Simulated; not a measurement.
Geometry relaxation of ZrH5SClO3 (part 1 of 2)

ZrH5SClO3, computed with RKS B3LYP-D4/def2-SVP.

The input holds or restrains some coordinates. It belongs to a series of runs on one base structure; here: pulled along the bonds that form and break, towards end A. Figures and captions count atoms from 1; the log counts them from 0 in places.

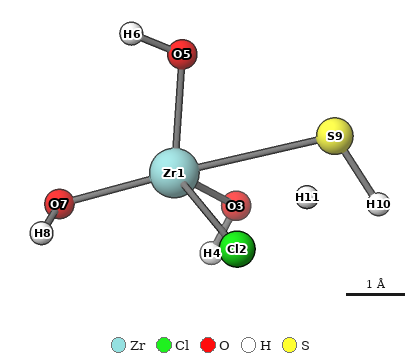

Figure 1. The starting structure (ball-and-stick view, seen at a tilt; atoms are numbered from 1 in the order of the input). Sticks mark near contacts. Bond lengths as drawn: Cl–Zr 2.87 Å, H–O 1.01 Å, H–S 1.40 Å, O–Zr 2.07 Å and S–Zr 2.85 Å.

**The input**
```yaml
crystal:
  periodic: [false, false, false]
  atoms:
    - { symbol: Zr, position_ang: [0.0, 0.0, 0.0] }
    - { symbol: Cl, position_ang: [0.0, 0.0, 2.87] }
    - { symbol: O, position_ang: [1.952, 0.0, -0.6893] }
    - { symbol: H, position_ang: [2.2684, -0.9521, -0.806] }
    - { symbol: O, position_ang: [-0.975, 1.6891, -0.6893] }
    - { symbol: H, position_ang: [-1.9328, 1.4584, -0.9117] }
    - { symbol: O, position_ang: [-0.975, -1.6891, -0.6893] }
    - { symbol: H, position_ang: [-1.4296, -2.1548, 0.0831] }
    - { symbol: S, position_ang: [1.4947, 2.2541, 0.8987] }
    - { symbol: H, position_ang: [2.5716, 1.8192, 1.6804] }
    - { symbol: H, position_ang: [0.8827, 1.3311, 2.2626] }
basis:
  gaussian: { orbitals: def2-SVP }
hamiltonian:
  xc: b3lyp
  dispersion: d4
relax:
  f_tol: 0.15
  max_steps: 25
  restrain:
    - { distance: [0, 8], at: 3.75, k: 30.0 }
    - { distance: [10, 1], at: 2.57, k: 30.0 }
    - { distance: [0, 1], at: 2.52, k: 30.0 }
    - { distance: [10, 8], at: 1.4, k: 30.0 }
output:
  orbitals: {}
```

Machine: 4 threads of Arm Neoverse V2, 24 GiB of memory available, shared host.

Run as:
```bash
dft run input.yaml --threads 4 --pin off --max-ram 5120MiB --backend cpu --events-out ev --progress --plain --runs-dir out
```

**Output**
```
The last accepted step is kept in [file] (removed where the run ends without a failure and the disk answers)
Engine: dft, aarch64-unknown-linux-gnu
Functional definition: B3LYP
  parameter a0 = 0.2
  parameter ax = 0.72
  parameter ac = 0.81
  exchange = (1 - a0 - ax)*slater_x + ax*b88_x + a0*exact_x
  correlation = (1 - ac)*vwn_rpa_c + ac*lyp_c
1386 factors; integrals over basis functions are off by at most 3.2e-4 eV
mean field evaluation 1: about -30836.6994 eV, gradient 9.7e1 eV
mean field evaluation 2: about -30515.6383 eV, gradient 3.5e2 eV
mean field evaluation 4: about -30853.1105 eV, gradient 3.0e1 eV
mean field evaluation 8: about -30854.9761 eV, gradient 4.4e-1 eV
mean field evaluation 16: about -30854.9760 eV, gradient 1.1e-4 eV
mean field -30854.97595222 eV, -1133.8994519902 hartree, gradient 3.6e-5 eV, S^2 0.000000; 0 other end points of the search recorded, 0 dependent functions left out
the calculation of the forces begins
reference -30854.97632147 eV, -1133.8994655598 hartree; 37, 37 occupied and 97, 97 virtual orbitals, 1386 factors
relax step   1: F+E_penalty+E_count = -30855.46282331 eV  Δ(F+E_penalty+E_count) = +0.000e0 eV  max|allowed force component| = 3.093e0 eV/Å  E_restraint = 27.02250201 eV  max|allowed force component, restraints' pulls added| = 2.688e1 eV/Å  Δτ_max = 0.0000 Å  (30 SCF iters, accepted)
  distance Zr 0 - S 8 = 2.8500 Å
  distance H 10 - Cl 1 = 1.7088 Å
  distance Zr 0 - Cl 1 = 2.8700 Å
  distance H 10 - S 8 = 1.7569 Å
these checks for a lower state are left out or cut short: starts, cluster_reference, orbital_swaps, neighbouring_geometries, increment
1386 factors; integrals over basis functions are off by at most 4.5e-4 eV
mean field -30855.49002353 eV, -1133.9183437625 hartree, gradient 9.9e-6 eV, S^2 0.000000; 0 other end points of the search recorded, 0 dependent functions left out
[... from here on the field's lines of each further geometry are left out, up to the last ...]
relax step   2: F+E_penalty+E_count = -30855.96840185 eV  Δ(F+E_penalty+E_count) = -5.056e-1 eV  max|allowed force component| = 3.876e0 eV/Å  E_restraint = 12.12761252 eV  max|allowed force component, restraints' pulls added| = 1.813e1 eV/Å  Δτ_max = 0.1949 Å  (37 SCF iters, accepted)
relax step   3: F+E_penalty+E_count = -30856.48016270 eV  Δ(F+E_penalty+E_count) = -5.118e-1 eV  max|allowed force component| = 5.254e0 eV/Å  E_restraint = 3.54761237 eV  max|allowed force component, restraints' pulls added| = 7.849e0 eV/Å  Δτ_max = 0.1975 Å  (33 SCF iters, accepted)
relax step   4: F+E_penalty+E_count = -30857.31121501 eV  Δ(F+E_penalty+E_count) = -8.311e-1 eV  max|allowed force component| = 3.989e0 eV/Å  E_restraint = 0.54985207 eV  max|allowed force component, restraints' pulls added| = 3.588e0 eV/Å  Δτ_max = 0.1948 Å  (31 SCF iters, accepted)
relax step   5: F+E_penalty+E_count = -30857.99724774 eV  Δ(F+E_penalty+E_count) = -6.860e-1 eV  max|allowed force component| = 1.265e0 eV/Å  E_restraint = 0.02372707 eV  max|allowed force component, restraints' pulls added| = 9.267e-1 eV/Å  Δτ_max = 0.1945 Å  (32 SCF iters, accepted)
relax step   6: F+E_penalty+E_count = -30858.16495699 eV  Δ(F+E_penalty+E_count) = -1.677e-1 eV  max|allowed force component| = 9.442e-1 eV/Å  E_restraint = 0.01488515 eV  max|allowed force component, restraints' pulls added| = 4.514e-1 eV/Å  Δτ_max = 0.2000 Å  (29 SCF iters, accepted)
relax step   7: F+E_penalty+E_count = -30858.26812119 eV  Δ(F+E_penalty+E_count) = -1.032e-1 eV  max|allowed force component| = 9.238e-1 eV/Å  E_restraint = 0.01023199 eV  max|allowed force component, restraints' pulls added| = 9.238e-1 eV/Å  Δτ_max = 0.1963 Å  (31 SCF iters, accepted)
relax step   8: F+E_penalty+E_count = -30858.38822700 eV  Δ(F+E_penalty+E_count) = -1.201e-1 eV  max|allowed force component| = 9.483e-1 eV/Å  E_restraint = 0.01464902 eV  max|allowed force component, restraints' pulls added| = 2.256e-1 eV/Å  Δτ_max = 0.1999 Å  (37 SCF iters, accepted)
relax step   9: F+E_penalty+E_count = -30858.43883628 eV  Δ(F+E_penalty+E_count) = -5.061e-2 eV  max|allowed force component| = 7.183e-1 eV/Å  E_restraint = 0.01435092 eV  max|allowed force component, restraints' pulls added| = 2.107e-1 eV/Å  Δτ_max = 0.2000 Å  (29 SCF iters, accepted)
the calculation of the forces begins
reference -30858.01635461 eV, -1134.0111847173 hartree; 37, 37 occupied and 97, 97 virtual orbitals, 1387 factors
relax step  10: F+E_penalty+E_count = -30858.46821973 eV  Δ(F+E_penalty+E_count) = -2.938e-2 eV  max|allowed force component| = 7.976e-1 eV/Å  E_restraint = 0.01428808 eV  max|allowed force component, restraints' pulls added| = 7.268e-2 eV/Å  Δτ_max = 0.2000 Å  (37 SCF iters, accepted)
  distance Zr 0 - S 8 = 3.7469 Å
  distance H 10 - Cl 1 = 2.5721 Å
  distance Zr 0 - Cl 1 = 2.4964 Å
  distance H 10 - S 8 = 1.3805 Å
1387 factors; integrals over basis functions are off by at most 8.1e-4 eV
mean field evaluation 96: about -30858.0160 eV, gradient 4.5e-2 eV
```

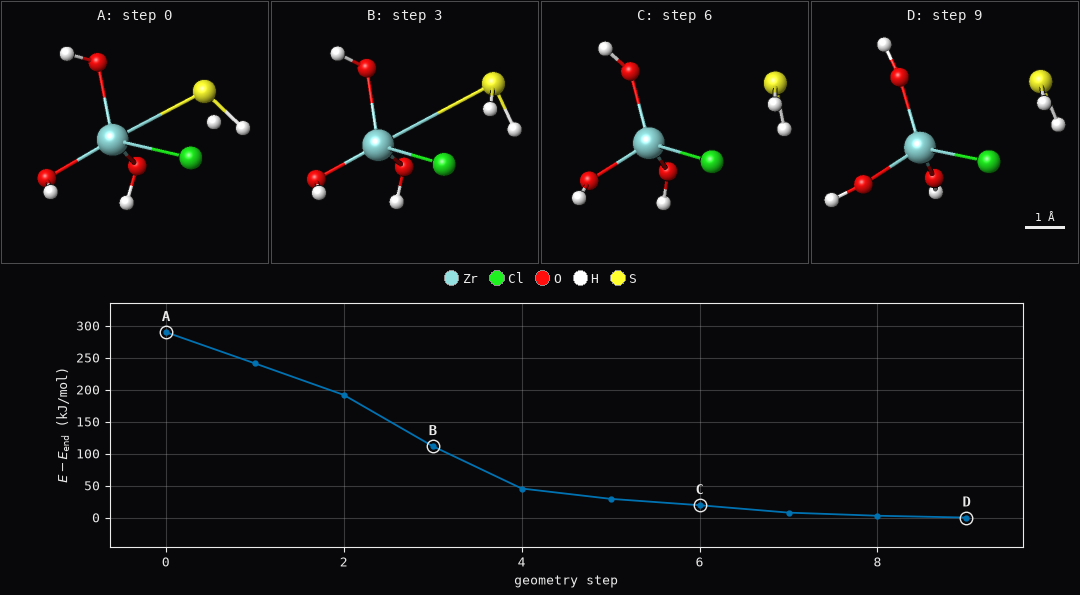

Figure 2. Frames of the restrained relaxation (ball-and-stick view, seen at a tilt) above the curves, on which the letters mark them (the first geometry is step 0 here and step 1 in the log).

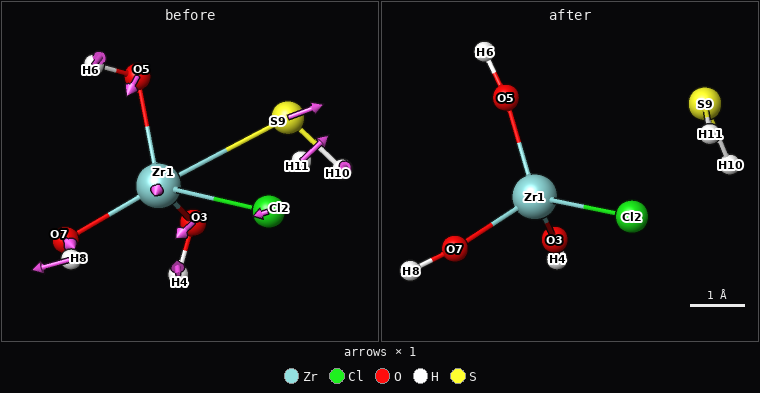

Figure 3. Before (left) and after (right) the restrained relaxation, at one scale (ball-and-stick view, seen at a tilt). The pink arrows give the displacements, at true length. Over 9 geometry steps the energy falls by 290.0 kJ/mol. Largest force component: 3.1 eV/Å at the start, 0.8 eV/Å at the end. The atom that moves furthest after the best rigid fit is H8 (0.81 Å). Largest moves by element: H 0.81 Å, S 0.74 Å, O 0.62 Å, Zr 0.35 Å, Cl 0.33 Å. Among the contacts that change: Zr1–S9 2.850 → 3.747 Å, S9–H11 1.757 → 1.380 Å, Zr1–Cl2 2.870 → 2.496 Å, Zr1–O7 2.069 → 1.912 Å. Bonds break: Zr1–S9 (2.85 → 3.75 Å). Among the angles that change: Zr1–O3–H4 109.5° → 171.2°, Zr1–O7–H8 109.5° → 170.4°, Zr1–O5–H6 109.5° → 168.4°. (Atoms are counted from 1 in the order of the input.)

```
mean field -30858.01597773 eV, -1134.0111708671 hartree, gradient 9.3e-6 eV, S^2 0.000000; 1 other end points of the search recorded, 0 dependent functions left out
the calculation of the forces begins
reference -30858.01635461 eV, -1134.0111847173 hartree; 37, 37 occupied and 97, 97 virtual orbitals, 1387 factors
Total energy: -30858.46859662 eV, -1134.0278043044 hartree
Atom 0 at    -0.155266    -0.264109     0.181039 Å, force    -0.019142     0.031049     0.797568 eV/Å
Atom 1 at    -0.145874    -0.179774     2.675974 Å, force     0.021241    -0.011782    -0.701703 eV/Å
Atom 2 at     1.586074    -0.512362    -0.588661 Å, force     0.072683     0.010426    -0.013913 eV/Å
Atom 3 at     2.384356    -0.661849    -1.099503 Å, force    -0.049157     0.017027     0.028770 eV/Å
Atom 4 at    -1.138801     1.188693    -0.592650 Å, force     0.014461    -0.035513    -0.029122 eV/Å
Atom 5 at    -1.589568     1.826615    -1.147683 Å, force    -0.000146     0.049094     0.009844 eV/Å
Atom 6 at    -1.144331    -1.857479    -0.193333 Å, force     0.039824     0.060207    -0.038061 eV/Å
Atom 7 at    -1.637664    -2.604514    -0.532377 Å, force    -0.040367    -0.061080    -0.006326 eV/Å
Atom 8 at     1.721420     2.745951     1.388032 Å, force    -0.299506    -0.351077     0.400855 eV/Å
Atom 9 at     2.861445     2.028282     1.506136 Å, force    -0.002426    -0.007980    -0.001760 eV/Å
Atom 10 at     1.115208     2.046446     2.412227 Å, force     0.262536     0.299630    -0.446152 eV/Å
Dipole moment:     0.101476    -0.154583    -0.787657 e Å
```

**Trajectory as extended XYZ (Å, eV, eV/Å), 10 frames, from step=1 to step=10**
```
11
Properties=species:S:1:pos:R:3:forces:R:3 step=1 energy=-30855.46282
Zr    0.0000    0.0000    0.0000    1.5642   1.9001  -0.8706
Cl    0.0000    0.0000    2.8700   -0.1262  -0.3524  -1.3739
O     1.9520    0.0000   -0.6893   -1.8878  -2.7395   0.3039
H     2.2684   -0.9521   -0.8060   -0.3634   1.4210  -0.1341
O    -0.9750    1.6891   -0.6893   -0.8510  -2.8796   0.4072
H    -1.9328    1.4584   -0.9117    1.4879   0.6060   0.2071
O    -0.9750   -1.6891   -0.6893    0.2345   1.0228   2.6221
H    -1.4296   -2.1548    0.0831    0.5537   0.4137  -1.5254
S     1.4947    2.2541    0.8987   -0.1371  -0.7335   3.0933
H     2.5716    1.8192    1.6804   -0.3579   0.2143  -1.1679
H     0.8827    1.3311    2.2626   -0.1168   1.1271  -1.5616
11
Properties=species:S:1:pos:R:3:forces:R:3 step=2 energy=-30855.96840
Zr   -0.0681   -0.1068    0.0194    2.6854   3.8759  -0.1128
Cl   -0.0748   -0.1144    2.8218   -0.2554  -0.4957  -1.9540
O     1.9238   -0.0199   -0.6825   -2.4805  -2.1443   0.7067
H     2.2676   -0.9460   -0.8085   -0.1914   0.9657  -0.1264
O    -0.9746    1.6569   -0.6814   -0.4012  -3.0959   0.6971
H    -1.9254    1.4630   -0.9114    1.0276   0.4920   0.1045
O    -0.9767   -1.6889   -0.6761   -0.3162  -0.0774   1.4885
H    -1.4287   -2.1555    0.0752    0.1766  -0.0247  -1.0039
S     1.5597    2.3766    1.0072   -1.1150  -1.4590   2.6564
H     2.5844    1.8157    1.6812    0.7961   0.1378  -0.6006
H     0.9696    1.4752    2.1643    0.0739   1.8257  -1.8555
```

The B3LYP-D4/def2-SVP relaxation behind this (11 atoms in its input) took 27 s of wall time on 4 threads of Arm Neoverse V2. The machine was shared with other jobs. The program was a development build.
